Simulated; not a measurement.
**Run report: C₆Si, geometry relaxation**

C₆Si, SMILES [C]=C=C=C=C=C=[Si], computed with RHF/6-31G*.

Figures and captions count atoms from 1; the log counts them from 0 in places.

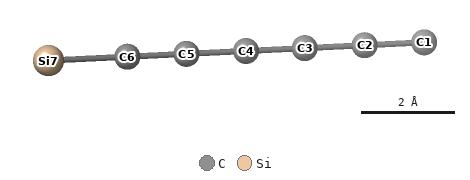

The starting structure (ball-and-stick view, seen at a tilt; atoms are numbered from 1 in the order of the input). Bond lengths as drawn: C–C 1.28 to 1.31 Å and C–Si 1.72 Å.

### The input
```yaml
crystal:
  periodic: [false, false, false]
  atoms:
    - { symbol: C, position_ang: [0.0, 0.0, -3.95713544] }
    - { symbol: C, position_ang: [0.0, 0.0, -2.65661458] }
    - { symbol: C, position_ang: [0.0, 0.0, -1.34597744] }
    - { symbol: C, position_ang: [0.0, 0.0, -0.06441003] }
    - { symbol: C, position_ang: [0.0, 0.0, 1.23865954] }
    - { symbol: C, position_ang: [0.0, 0.0, 2.53052528] }
    - { symbol: Si, position_ang: [0.0, 0.0, 4.25495266] }
basis:
  gaussian: { orbitals: "6-31G*" }
hamiltonian:
  xc: hf
relax:
  f_tol: 0.002
  max_steps: 150
```

Machine: 4 threads of Intel Xeon @ 2.50GHz (Skylake/Cascade Lake), 189 GiB of memory available, shared host.

Launched with:
```bash
dft run input.yaml --threads 4 --pin off --max-ram 10240MiB --backend cpu --events-out ev --progress --plain --runs-dir out
```

### What the program printed
```
The last accepted step is kept in [file] (removed where the run ends without a failure and the disk answers)
Engine: dft, x86_64-unknown-linux-gnu
Functional definition: HF
  exchange = exact_x
  correlation = 0
1144 factors; integrals over basis functions are off by at most 3.1e-4 eV
mean field evaluation 1: about -14031.7028 eV, gradient 2.9e1 eV
mean field evaluation 2: about -14031.8150 eV, gradient 2.9e1 eV
mean field evaluation 4: about -14035.2994 eV, gradient 6.3e0 eV
mean field evaluation 8: about -14035.5000 eV, gradient 7.3e-1 eV
mean field evaluation 16: about -14011.1081 eV, gradient 3.8e1 eV
mean field evaluation 32: about -14034.0318 eV, gradient 6.4e0 eV
mean field evaluation 64: about -14035.3831 eV, gradient 7.2e-1 eV
mean field -14035.50362282 eV, -515.7952445325 hartree, gradient 2.0e-5 eV, S^2 0.000000; 0 other end points of the search recorded, 0 dependent functions left out
the calculation of the forces begins
reference -14035.50362282 eV, -515.7952445325 hartree; 25, 25 occupied and 84, 84 virtual orbitals, 1144 factors
relax step   1: F+E_penalty+E_count = -14035.50362282 eV  Δ(F+E_penalty+E_count) = +0.000e0 eV  max|allowed force component| = 3.082e0 eV/Å  Δτ_max = 0.0000 Å  (185 SCF iters, accepted)
these checks for a lower state are left out or cut short: starts, cluster_reference, orbital_swaps, neighbouring_geometries, increment
1144 factors; integrals over basis functions are off by at most 3.6e-4 eV
mean field evaluation 96: about -14035.5870 eV, gradient 4.1e-2 eV
mean field -14035.71316031 eV, -515.8029448935 hartree, gradient 5.6e-5 eV, S^2 0.000000; 0 other end points of the search recorded, 0 dependent functions left out
the calculation of the forces begins
reference -14035.71316031 eV, -515.8029448935 hartree; 25, 25 occupied and 84, 84 virtual orbitals, 1144 factors
relax step   2: F+E_penalty+E_count = -14035.71316031 eV  Δ(F+E_penalty+E_count) = -2.095e-1 eV  max|allowed force component| = 6.056e-1 eV/Å  Δτ_max = 0.0807 Å  (58 SCF iters, accepted)
these checks for a lower state are left out or cut short: starts, cluster_reference, orbital_swaps, neighbouring_geometries, increment
1144 factors; integrals over basis functions are off by at most 3.8e-4 eV
mean field -14035.71936950 eV, -515.8031730769 hartree, gradient 5.6e-5 eV, S^2 0.000000; 0 other end points of the search recorded, 0 dependent functions left out
the calculation of the forces begins
reference -14035.71936950 eV, -515.8031730769 hartree; 25, 25 occupied and 84, 84 virtual orbitals, 1144 factors
relax step   3: F+E_penalty+E_count = -14035.71936950 eV  Δ(F+E_penalty+E_count) = -6.209e-3 eV  max|allowed force component| = 5.350e-2 eV/Å  Δτ_max = 0.0136 Å  (61 SCF iters, accepted)
these checks for a lower state are left out or cut short: starts, cluster_reference, orbital_swaps, neighbouring_geometries, increment
1144 factors; integrals over basis functions are off by at most 3.8e-4 eV
mean field -14035.71914552 eV, -515.8031648457 hartree, gradient 1.9e-5 eV, S^2 0.000000; 0 other end points of the search recorded, 0 dependent functions left out
the calculation of the forces begins
reference -14035.71914552 eV, -515.8031648457 hartree; 25, 25 occupied and 84, 84 virtual orbitals, 1144 factors
relax step   4: F+E_penalty+E_count = -14035.71914552 eV  Δ(F+E_penalty+E_count) = +2.240e-4 eV  max|allowed force component| = 1.232e-1 eV/Å  Δτ_max = 0.0038 Å  (53 SCF iters, rejected (line search))
these checks for a lower state are left out or cut short: starts, cluster_reference, orbital_swaps, neighbouring_geometries, increment
1144 factors; integrals over basis functions are off by at most 3.8e-4 eV
mean field -14035.71940544 eV, -515.8031743977 hartree, gradient 2.2e-5 eV, S^2 0.000000; 0 other end points of the search recorded, 0 dependent functions left out
the calculation of the forces begins
reference -14035.71940544 eV, -515.8031743977 hartree; 25, 25 occupied and 84, 84 virtual orbitals, 1144 factors
relax step   5: F+E_penalty+E_count = -14035.71940544 eV  Δ(F+E_penalty+E_count) = -3.594e-5 eV  max|allowed force component| = 2.814e-3 eV/Å  Δτ_max = 0.0009 Å  (50 SCF iters, accepted)
these checks for a lower state are left out or cut short: starts, cluster_reference, orbital_swaps, neighbouring_geometries, increment
1144 factors; integrals over basis functions are off by at most 3.8e-4 eV
mean field evaluation 128: about -14035.7194 eV, gradient 2.1e-5 eV
mean field -14035.71940549 eV, -515.8031743994 hartree, gradient 2.1e-5 eV, S^2 0.000000; 0 other end points of the search recorded, 0 dependent functions left out
the calculation of the forces begins
reference -14035.71940549 eV, -515.8031743994 hartree; 25, 25 occupied and 84, 84 virtual orbitals, 1144 factors
relax step   6: F+E_penalty+E_count = -14035.71940549 eV  Δ(F+E_penalty+E_count) = -4.447e-8 eV  max|allowed force component| = 2.497e-4 eV/Å  Δτ_max = 0.0000 Å  (44 SCF iters, accepted)
1144 factors; integrals over basis functions are off by at most 3.8e-4 eV
mean field evaluation 160: about -14035.7152 eV, gradient 2.6e-1 eV
mean field evaluation 192: about -14030.6845 eV, gradient 6.3e0 eV
mean field evaluation 224: about -14016.0343 eV, gradient 1.6e1 eV
```

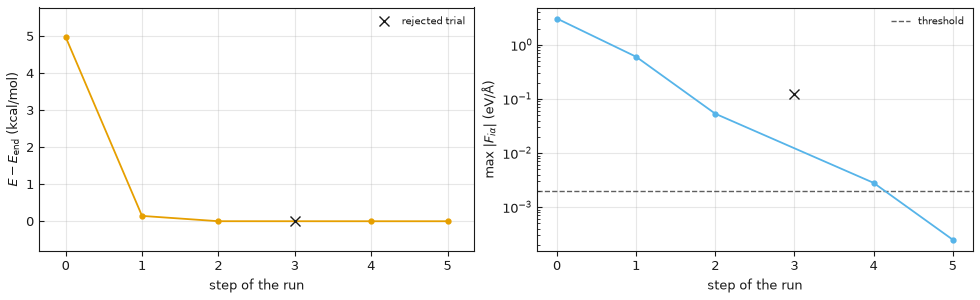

Progress of the relaxation, step by step (the first geometry is step 0 here and step 1 in the log).

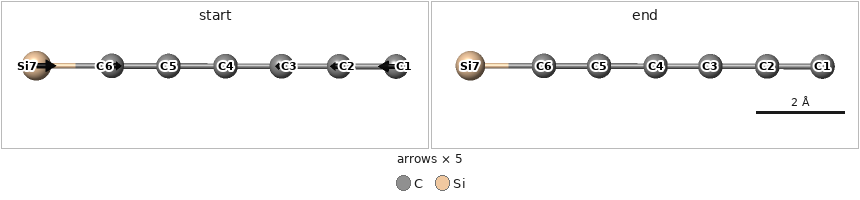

Before (left) and after (right) the relaxation, at one scale (ball-and-stick view, seen at a tilt). The black arrows give the displacements, magnified 5 times. The atom that moves furthest after the best rigid fit is Si7 (0.093 Å). Largest moves by element: Si 0.093 Å, C 0.084 Å. Among the contacts that change: C6–Si7 1.724 → 1.678 Å, C1–C2 1.301 → 1.259 Å, C3–C4 1.282 → 1.246 Å, C5–C6 1.292 → 1.260 Å. After 5 geometry steps the energy has fallen by 4.98 kcal/mol. The largest force component goes from 3.1 to 0.00025 eV/Å. The line search rejected the trial step at point 3 (counted from 0) and went back. (Atoms are counted from 1 in the order of the input.)

```
mean field -14035.71940549 eV, -515.8031743994 hartree, gradient 2.1e-5 eV, S^2 0.000000; 1 other end points of the search recorded, 0 dependent functions left out
the calculation of the forces begins
reference -14035.71940549 eV, -515.8031743994 hartree; 25, 25 occupied and 84, 84 virtual orbitals, 1144 factors
Total energy: -14035.71940549 eV, -515.8031743994 hartree
Atom 0 at    -0.000000     0.000000    -3.872698 Å, force     0.000000    -0.000000    -0.000105 eV/Å
Atom 1 at     0.000000    -0.000000    -2.613516 Å, force    -0.000000     0.000000     0.000250 eV/Å
Atom 2 at     0.000000    -0.000000    -1.314413 Å, force     0.000000    -0.000000    -0.000222 eV/Å
Atom 3 at     0.000000    -0.000000    -0.068052 Å, force    -0.000000     0.000000     0.000227 eV/Å
Atom 4 at     0.000000     0.000000     1.223398 Å, force     0.000000    -0.000000    -0.000246 eV/Å
Atom 5 at    -0.000000     0.000000     2.483805 Å, force    -0.000000    -0.000000     0.000246 eV/Å
Atom 6 at     0.000000    -0.000000     4.161476 Å, force     0.000000    -0.000000    -0.000149 eV/Å
Dipole moment:    -0.000000     0.000000     1.875130 e Å
```

### Trajectory as extended XYZ (Å, eV, eV/Å), 6 frames, from step=1 to step=6
```
7
Properties=species:S:1:pos:R:3:forces:R:3 step=1 energy=-14035.50362
C     0.0000    0.0000   -3.9571    0.0000   0.0000   3.0821
C     0.0000    0.0000   -2.6566    0.0000   0.0000  -1.8332
C     0.0000    0.0000   -1.3460    0.0000   0.0000   1.5638
C     0.0000    0.0000   -0.0644    0.0000   0.0000  -1.5648
C     0.0000    0.0000    1.2387    0.0000   0.0000   1.1649
C     0.0000    0.0000    2.5305    0.0000   0.0000  -0.5711
Si    0.0000    0.0000    4.2550    0.0000   0.0000  -1.8417
7
Properties=species:S:1:pos:R:3:forces:R:3 step=2 energy=-14035.71316
C     0.0000    0.0000   -3.8765    0.0000   0.0000   0.2784
C     0.0000    0.0000   -2.6137    0.0000   0.0000  -0.4795
C     0.0000    0.0000   -1.3181    0.0000   0.0000   0.3986
C     0.0000    0.0000   -0.0689    0.0000   0.0000  -0.3935
C     0.0000    0.0000    1.2195    0.0000   0.0000   0.4143
C     0.0000    0.0000    2.4827    0.0000   0.0000   0.3873
Si    0.0000    0.0000    4.1750    0.0000   0.0000  -0.6056
7
Properties=species:S:1:pos:R:3:forces:R:3 step=3 energy=-14035.71937
C     0.0000    0.0000   -3.8718    0.0000   0.0000  -0.0397
C     0.0000    0.0000   -2.6131    0.0000   0.0000  -0.0016
C     0.0000    0.0000   -1.3145    0.0000   0.0000   0.0430
C     0.0000    0.0000   -0.0681    0.0000   0.0000  -0.0251
C     0.0000    0.0000    1.2230    0.0000   0.0000  -0.0046
C     0.0000    0.0000    2.4831    0.0000   0.0000   0.0535
Si    0.0000    0.0000    4.1614    0.0000   0.0000  -0.0255
7
Properties=species:S:1:pos:R:3:forces:R:3 step=4 energy=-14035.71915 accepted=F
C     0.0000    0.0000   -3.8756    0.0000   0.0000   0.1069
C     0.0000    0.0000   -2.6153    0.0000   0.0000   0.0230
C     0.0000    0.0000   -1.3143    0.0000   0.0000  -0.1232
C     0.0000    0.0000   -0.0681    0.0000   0.0000   0.0724
C     0.0000    0.0000    1.2245    0.0000   0.0000   0.0043
C     0.0000    0.0000    2.4857    0.0000   0.0000  -0.0954
Si    0.0000    0.0000    4.1631    0.0000   0.0000   0.0120
7
Properties=species:S:1:pos:R:3:forces:R:3 step=5 energy=-14035.71940
C     0.0000    0.0000   -3.8727    0.0000   0.0000  -0.0005
C     0.0000    0.0000   -2.6135    0.0000   0.0000   0.0005
C     0.0000    0.0000   -1.3144    0.0000   0.0000  -0.0011
C     0.0000    0.0000   -0.0681    0.0000   0.0000   0.0022
C     0.0000    0.0000    1.2234    0.0000   0.0000  -0.0028
C     0.0000    0.0000    2.4838    0.0000   0.0000   0.0019
Si    0.0000    0.0000    4.1615    0.0000   0.0000  -0.0002
7
Properties=species:S:1:pos:R:3:forces:R:3 step=6 energy=-14035.71940
C     0.0000    0.0000   -3.8727    0.0000   0.0000  -0.0001
C     0.0000    0.0000   -2.6135    0.0000   0.0000   0.0003
C     0.0000    0.0000   -1.3144    0.0000   0.0000  -0.0002
C     0.0000    0.0000   -0.0681    0.0000   0.0000   0.0002
C     0.0000    0.0000    1.2234    0.0000   0.0000  -0.0002
C     0.0000    0.0000    2.4838    0.0000   0.0000   0.0002
Si    0.0000    0.0000    4.1615    0.0000   0.0000  -0.0001
```

### Summary

```csv
quantity,value
outcome,converged
total energy,−14035.7194 eV
SCF solution under orbital rotations,stable
largest force (length of the vector) at the end,under 0.001 eV/Å
wall time,19 s (CPU time 62 s)
peak memory,0.28 GiB
```
